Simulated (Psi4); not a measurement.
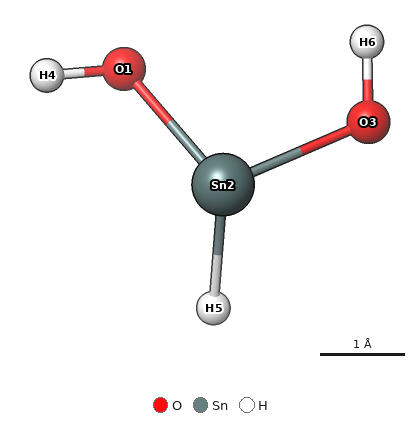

Fig. 1: The structure as given in the input (ball-and-stick view, seen on its broad side; atoms are numbered from 1 in the order of the input). Sticks mark near contacts. Bond lengths as drawn: H–O 0.96 Å, H–Sn 1.75 Å and O–Sn 1.96 to 1.98 Å.

**Energy and gradient calculation of SnH$_{3}$O$_{2}$ (charge −1)**

SnH$_{3}$O$_{2}$, charge −1, computed with CAM-B3LYP/def2-SVPD, RKS, core potentials def2 (Psi4 1.11).

The geometry is that of the parent species in another charge or spin state. The geometry comes from this level: PBE0-D4/def2-TZVP.

**The input (run.py)**
```python
import psi4

psi4.set_memory('2200 MB')
psi4.set_num_threads(1)
psi4.set_output_file('output.dat', False)

with open('h3o2sn.xyz') as f:
    atoms = ''.join(f.readlines()[2:])
geom = psi4.geometry('-1 1\n' + atoms + 'symmetry c1\nno_reorient\nno_com')

psi4.set_options({
    'basis': 'def2-SVPD',
    'puream': True,
    'e_convergence': 1e-09,
    'd_convergence': 1e-08,
    'scf_type': 'pk',
    'dft_radial_points': 99,
    'dft_spherical_points': 590,
})

result, w = psi4.gradient('cam-b3lyp', molecule=geom, return_wfn=True)
print('gradient / Eh bohr^-1')
print(result.np.round(6))
print(f'energy = {w.energy():.10f} Eh')
```

**File h3o2sn.xyz**
```
6
H3O2Sn
O     -1.248300    -0.684700    -0.233400
Sn     0.417000     0.302500    -0.639600
O      1.413900    -0.038300     1.016700
H     -1.852000    -0.783400    -0.973600
H      0.128600     2.026100    -0.624300
H      1.182700    -0.886000     1.408100
```

Run as:
```bash
python run.py
```

**The program's output**
```
Psi4 1.11 release

gradient() will perform analytic gradient computation.

   => Loading Basis Set <=

    Name: DEF2-SVPD
    Role: ORBITAL
    Keyword: BASIS

    !!!  WARNING: ECP capability is in beta. Please check occupations closely.  !!!

         ---------------------------------------------------------
                                   SCF
                              RKS Reference
                        1 Threads,   2098 MiB Core
         ---------------------------------------------------------

  ==> Geometry <==

    Molecular point group: c1
    Full point group: C1

    Geometry (in Angstrom), charge = -1, multiplicity = 1:

       Center              X                  Y                   Z               Mass
    ------------   -----------------  -----------------  -----------------  -----------------
         O           -1.248300000000    -0.684700000000    -0.233400000000    15.994914619570
         SN           0.417000000000     0.302500000000    -0.639600000000   119.902201630000
         O            1.413900000000    -0.038300000000     1.016700000000    15.994914619570
         H           -1.852000000000    -0.783400000000    -0.973600000000     1.007825032230
         H            0.128600000000     2.026100000000    -0.624300000000     1.007825032230
         H            1.182700000000    -0.886000000000     1.408100000000     1.007825032230

  Running in c1 symmetry.

  Rotational constants: A =      0.21532  B =      0.16268  C =      0.09856 [cm^-1]
  Rotational constants: A =   6455.01450  B =   4876.93424  C =   2954.88658 [MHz]
  Nuclear repulsion =  136.297544318308439

  Charge       = -1
  Multiplicity = 1
  Electrons    = 42
  Nalpha       = 21
  Nbeta        = 21

  ==> Algorithm <==

  SCF Algorithm Type is PK.
  DIIS enabled.
  MOM disabled.
  Fractional occupation disabled.
  Guess Type is SAD.
  Energy threshold   = 1.00e-09
  Density threshold  = 1.00e-08
  Integral threshold = 1.00e-12

  ==> Primary Basis <==

  Basis Set: DEF2-SVPD
    Blend: DEF2-SVPD
    Number of shells: 42
    Number of basis functions: 102
    Number of Cartesian functions: 109
    Spherical Harmonics?: true
    Max angular momentum: 2

  Core potential: DEF2-SVPD
    Number of shells: 4
    Number of ECP primitives: 18
    Number of ECP core electrons: 28
    Max angular momentum: 3

  ==> DFT Potential <==

   => LibXC <=

    Version 7.1.2

   => Composite Functional: CAM-B3LYP <=

    CAM-B3LYP Hyb-GGA Exchange-Correlation Functional

    Deriv               =              1
    GGA                 =           TRUE
    Meta                =          FALSE

    Exchange Hybrid     =           TRUE
    MP2 Hybrid          =          FALSE

   => Exchange Functionals <=

    0.3500         Becke 88 [omega = 0.3300]
    0.4600   Short-range recipe for B88 functional - erf [omega = 0.3300]

   => Exact (HF) Exchange <=

    0.4600            HF,LR [omega = 0.3300]
    0.1900               HF

   => Correlation Functionals <=

    0.1900   Vosko, Wilk & Nusair (VWN5)
    0.8100   Lee, Yang & Parr

   => LibXC Density Thresholds  <==

    XC_HYB_GGA_XC_CAM_B3LYP:  1.00E-14

   => Molecular Quadrature <=

    Radial Scheme          =       TREUTLER
    Pruning Scheme         =           NONE
    Nuclear Scheme         =       TREUTLER

    Blocking Scheme        =         OCTREE
    BS radius alpha        =              1
    Pruning alpha          =              1
    Radial Points          =             99
    Spherical Points       =            590
    Total Points           =         337526
    Total Blocks           =           2463
    Max Points             =            256
    Max Functions          =            101
    Weights Tolerance      =       1.00E-15

  ==> Integral Setup <==

  Using in-core PK algorithm.
   Calculation information:
      Number of atoms:                   6
      Number of AO shells:              42
      Number of primitives:             73
      Number of atomic orbitals:       109
      Number of basis functions:       102

      Integral cutoff                 1.00e-12
      Number of threads:                 1

  Performing in-core PK
  Using 41398893 doubles for integral storage.
  We computed 399401 shell quartets total.
  Whereas there are 408156 unique shell quartets.

  Computing range-separated integrals for PK
  We computed 399401 wK shell quartets total.
  Whereas there are 408156 wK unique shell quartets.

  ==> DiskJK: Disk-Based J/K Matrices <==

    J tasked:                  Yes
    K tasked:                  Yes
    wK tasked:                 Yes
    Omega:               3.300E-01
    Memory [MiB]:              825
    Schwarz Cutoff:          1E-12

  Cached 50.0% of DFT collocation blocks in 0.419 [GiB].

  Minimum eigenvalue in the overlap matrix is 6.6374407713E-04.
  Reciprocal condition number of the overlap matrix is 9.7095834492E-05.
    Using symmetric orthogonalization.

  ==> Pre-Iterations <==

  SCF Guess: Superposition of Atomic Densities via on-the-fly atomic UHF (no occupation information).

   -------------------------
    Irrep   Nso     Nmo
   -------------------------
     A        102     102
   -------------------------
    Total     102     102
   -------------------------

  ==> Iterations <==

                        Total Energy        Delta E     RMS |[F,P]|

   @RKS iter SAD:  -364.59060145217455   -3.64591e+02   0.00000e+00
   @RKS iter   1:  -365.84159417841192   -1.25099e+00   1.12325e-02 ADIIS/DIIS
   @RKS iter   2:  -364.72241189117466    1.11918e+00   1.94280e-02 ADIIS/DIIS
   @RKS iter   3:  -366.42840740769913   -1.70600e+00   1.27489e-03 ADIIS/DIIS
   @RKS iter   4:  -366.43444855143036   -6.04114e-03   5.82604e-04 ADIIS/DIIS
   @RKS iter   5:  -366.43581197545279   -1.36342e-03   1.50026e-04 ADIIS/DIIS
   @RKS iter   6:  -366.43590227732221   -9.03019e-05   8.41520e-05 DIIS
   @RKS iter   7:  -366.43594068149145   -3.84042e-05   1.07666e-05 DIIS
   @RKS iter   8:  -366.43594316001145   -2.47852e-06   3.75726e-06 DIIS
   @RKS iter   9:  -366.43594354996992   -3.89958e-07   9.14369e-07 DIIS
   @RKS iter  10:  -366.43594358260236   -3.26324e-08   2.34079e-07 DIIS
   @RKS iter  11:  -366.43594358453572   -1.93336e-09   6.20719e-08 DIIS
   @RKS iter  12:  -366.43594358461564   -7.99218e-11   1.10898e-08 DIIS
   @RKS iter  13:  -366.43594358461849   -2.84217e-12   2.44836e-09 DIIS
  Energy and wave function converged.

  ==> Post-Iterations <==

   Electrons on quadrature grid:
      Ntotal   =   42.0000006902 ; deviation = 6.902e-07

    Orbital Energies [Eh]
    ---------------------

    Doubly Occupied:

       1A    -19.003151     2A    -19.002900     3A     -4.947925
       4A     -3.292843     5A     -3.290977     6A     -3.286602
       7A     -0.905006     8A     -0.888583     9A     -0.870221
      10A     -0.867574    11A     -0.866625    12A     -0.825319
      13A     -0.802029    14A     -0.397566    15A     -0.342056
      16A     -0.271491    17A     -0.217508    18A     -0.204248
      19A     -0.186701    20A     -0.177441    21A     -0.031059

    Virtual:

      22A      0.174491    23A      0.189840    24A      0.202049
      25A      0.235794    26A      0.241659    27A      0.263464
      28A      0.279754    29A      0.287425    30A      0.292978
      31A      0.308650    32A      0.319251    33A      0.336873
      34A      0.353163    35A      0.360706    36A      0.375765
      37A      0.385314    38A      0.399966    39A      0.419033
      40A      0.460265    41A      0.475596    42A      0.482207
      43A      0.505233    44A      0.517597    45A      0.535463
      46A      0.546233    47A      0.556184    48A      0.582663
      49A      0.609394    50A      0.611304    51A      0.631897
      52A      0.642042    53A      0.666670    54A      0.708498
      55A      0.712394    56A      0.773415    57A      0.790912
      58A      0.811809    59A      0.815366    60A      0.846699
      61A      0.884714    62A      0.898069    63A      0.936585
      64A      0.940904    65A      0.955921    66A      1.005295
      67A      1.013506    68A      1.046260    69A      1.168429
      70A      1.266502    71A      1.333193    72A      1.441795
      73A      1.468258    74A      1.573379    75A      1.650059
      76A      1.847968    77A      1.863093    78A      1.922574
      79A      1.969405    80A      1.999951    81A      2.021183
      82A      2.038310    83A      2.084648    84A      2.183578
      85A      2.215745    86A      2.285991    87A      2.556799
      88A      2.565271    89A      3.119845    90A      3.127864
      91A      3.143247    92A      3.174336    93A      3.301160
      94A      3.308439    95A      3.311323    96A      3.318188
      97A      4.135275    98A      4.148370    99A     15.344095
     100A     16.251348   101A     16.334029   102A     52.509203

    Final Occupation by Irrep:
              A
    DOCC [    21 ]
    NA   [    21 ]
    NB   [    21 ]

  @RKS Final Energy:  -366.43594358461849

   => Energetics <=

    Nuclear Repulsion Energy =            136.2975443183084394
    One-Electron Energy =                -866.1750220247525931
    Two-Electron Energy =                 390.0513052433388452
    DFT Exchange-Correlation Energy =     -26.6097711215132087
    Empirical Dispersion Energy =           0.0000000000000000
    VV10 Nonlocal Energy =                  0.0000000000000000
    Total Energy =                       -366.4359435846184851

Computation Completed

Properties will be evaluated at   0.000000,   0.000000,   0.000000 [a0]

Properties computed using the SCF density matrix

 Multipole Moments:

 ------------------------------------------------------------------------------------
     Multipole            Electronic (a.u.)      Nuclear  (a.u.)        Total (a.u.)
 ------------------------------------------------------------------------------------

 L = 1.  Multiply by 2.5417464519 to convert [e a0] to [Debye]
 Dipole X            :        -19.8077772           18.8180817           -0.9896955
 Dipole Y            :         -2.8361277            2.3200168           -0.5161110
 Dipole Z            :         15.5845520          -15.1076045            0.4769475
 Magnitude           :                                                    1.2138149

 ------------------------------------------------------------------------------------

	total time  =         12 seconds =       0.20 minutes

         ------------------------------------------------------------
                                   SCF GRAD
         ------------------------------------------------------------

  ==> Geometry <==

    Molecular point group: c1
    Full point group: C1

    Geometry (in Angstrom), charge = -1, multiplicity = 1:

       Center              X                  Y                   Z               Mass
    ------------   -----------------  -----------------  -----------------  -----------------
         O           -1.248300000000    -0.684700000000    -0.233400000000    15.994914619570
         SN           0.417000000000     0.302500000000    -0.639600000000   119.902201630000
         O            1.413900000000    -0.038300000000     1.016700000000    15.994914619570
         H           -1.852000000000    -0.783400000000    -0.973600000000     1.007825032230
         H            0.128600000000     2.026100000000    -0.624300000000     1.007825032230
         H            1.182700000000    -0.886000000000     1.408100000000     1.007825032230

  Nuclear repulsion =  136.297544318308439

  ==> Basis Set <==

  Basis Set: DEF2-SVPD
    Blend: DEF2-SVPD
    Number of shells: 42
    Number of basis functions: 102
    Number of Cartesian functions: 109
    Spherical Harmonics?: true
    Max angular momentum: 2

  Core potential: DEF2-SVPD
    Number of shells: 4
    Number of ECP primitives: 18
    Number of ECP core electrons: 28
    Max angular momentum: 3

  ==> DirectJKGrad: Integral-Direct SCF Gradients <==

    Gradient:                    1
    J tasked:                  Yes
    K tasked:                  Yes
    wK tasked:                 Yes
    Omega:               3.300E-01
    Integrals threads:           1
    Schwarz Cutoff:          1E-12

  ==> DFT Potential <==

   => LibXC <=

    Version 7.1.2

   => Composite Functional: CAM-B3LYP <=

    CAM-B3LYP Hyb-GGA Exchange-Correlation Functional

    Deriv               =              1
    GGA                 =           TRUE
    Meta                =          FALSE

    Exchange Hybrid     =           TRUE
    MP2 Hybrid          =          FALSE

   => Exchange Functionals <=

    0.3500         Becke 88 [omega = 0.3300]
    0.4600   Short-range recipe for B88 functional - erf [omega = 0.3300]

   => Exact (HF) Exchange <=

    0.4600            HF,LR [omega = 0.3300]
    0.1900               HF

   => Correlation Functionals <=

    0.1900   Vosko, Wilk & Nusair (VWN5)
    0.8100   Lee, Yang & Parr

   => LibXC Density Thresholds  <==

    XC_HYB_GGA_XC_CAM_B3LYP:  1.00E-14

   => Molecular Quadrature <=

    Radial Scheme          =       TREUTLER
    Pruning Scheme         =           NONE
    Nuclear Scheme         =       TREUTLER

    Blocking Scheme        =         OCTREE
    BS radius alpha        =              1
    Pruning alpha          =              1
    Radial Points          =             99
    Spherical Points       =            590
    Total Points           =         337526
    Total Blocks           =           2463
    Max Points             =            256
    Max Functions          =            101
    Weights Tolerance      =       1.00E-15

  -Total Gradient:
     Atom            X                  Y                   Z
    ------   -----------------  -----------------  -----------------
       1        0.041100350472     0.014092855579    -0.022264628900
       2       -0.035330416518     0.000441673467     0.081479390507
       3       -0.013333447527     0.002695964929    -0.044566439014
       4       -0.002345797848     0.000027629437     0.000794264269
       5        0.010070362267    -0.017218251100    -0.015395979804
       6       -0.000197491311    -0.000023820652    -0.000090209647

	total time  =          7 seconds =       0.12 minutes
```

**Standard output**
```
gradient / Eh bohr^-1
[[ 4.1100e-02  1.4093e-02 -2.2265e-02]
 [-3.5330e-02  4.4200e-04  8.1479e-02]
 [-1.3333e-02  2.6960e-03 -4.4566e-02]
 [-2.3460e-03  2.8000e-05  7.9400e-04]
 [ 1.0070e-02 -1.7218e-02 -1.5396e-02]
 [-1.9700e-04 -2.4000e-05 -9.0000e-05]]
energy = -366.4359435846 Eh
```

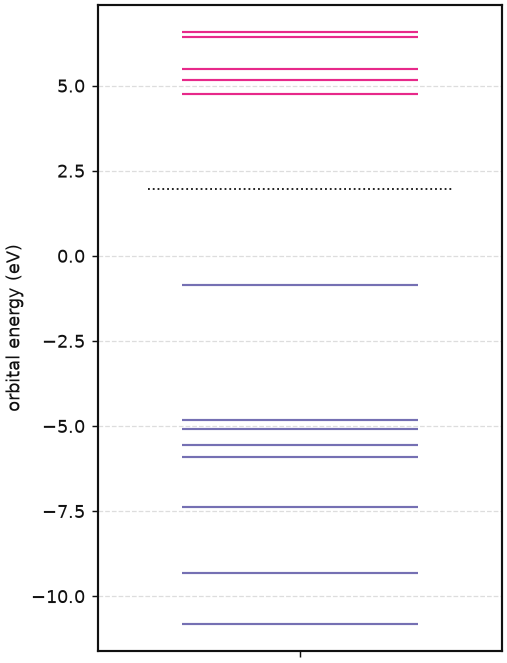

Fig. 2: Orbital energies near the frontier; the dotted line parts filled from empty levels, and levels within 0.02 eV of each other stand side by side. Highest filled −0.85 eV, lowest empty 4.75 eV, 5.60 eV apart.

**Key numbers**

```tsv
quantity	value
outcome	converged
total energy	−366.435944 hartree
basis functions	102
largest force	4.567 eV/Å
HOMO	−0.85 eV
LUMO	4.75 eV
hardware	1 thread of AMD EPYC (Zen 5), 16 GiB of memory available, shared host
wall time	20 s
peak memory	0.96 GiB
```
